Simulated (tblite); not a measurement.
# C$_{4}$H$_{8}$OSSi: nudged elastic band

The run: nudged elastic band of C$_{4}$H$_{8}$OSSi, SMILES C=C[SiH2]OC(C)=S. Method and program: GFN2-xTB climbing-image nudged elastic band, gas phase (tblite 0.8.0).

The run did not end well.

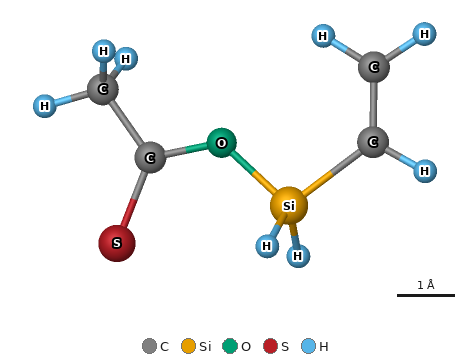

*The structure as given in the input (ball-and-stick view, seen at a tilt).*

Bond lengths as drawn: C–C 1.32 to 1.49 Å, C–H 1.08 to 1.09 Å, C–O 1.31 Å, C–S 1.63 Å, C–Si 1.88 Å, H–Si 1.46 Å and O–Si 1.66 Å.

**What the run reported**

```csv
quantity,value
outcome,not converged
forward barrier,0.763 eV
hardware,"1 CPU thread, shared host"
wall time,10 s
peak memory,0.2 GiB
```

**Diagnosis**

The run did not converge. At least one of its steps failed, so the values that rest on that step are not results.

**The input**
```
{"job": {"xc": "GFN2-xTB", "basis": "xTB", "kind": "neb"}, "charge": 0, "multiplicity": 1}
C      2.462328     0.924619     0.285268
C      2.330621    -0.392973     0.283028
Si     0.719024    -1.350244     0.225977
O     -0.393582    -0.115916     0.183834
C     -1.698055    -0.239491     0.136999
C     -2.449261     1.050493     0.107512
S     -2.435140    -1.689598     0.112764
H      1.602557     1.573716     0.252919
H      3.424347     1.413171     0.319285
H      3.222379    -1.004806     0.316456
H      0.580672    -2.145060    -0.991653
H      0.493357    -2.141457     1.432834
H     -3.518121     0.864093     0.073159
H     -2.147205     1.629800    -0.765300
H     -2.204925     1.636793     0.993571
```

The first line tells a small driver script what to run in tblite; the rest is the geometry in Å.

Launch command:
```bash
OMP_NUM_THREADS=1 python <driver script> task.json out
```

**The program's output**
```
image   E - E0 / eV
  0       0.0000
  1       0.7103
  2       0.7630
  3       0.7456
  4       0.5575
  5       0.5055
  6       0.4822
```

Hardware used: one thread of Arm Neoverse N1. The machine was shared with other jobs.
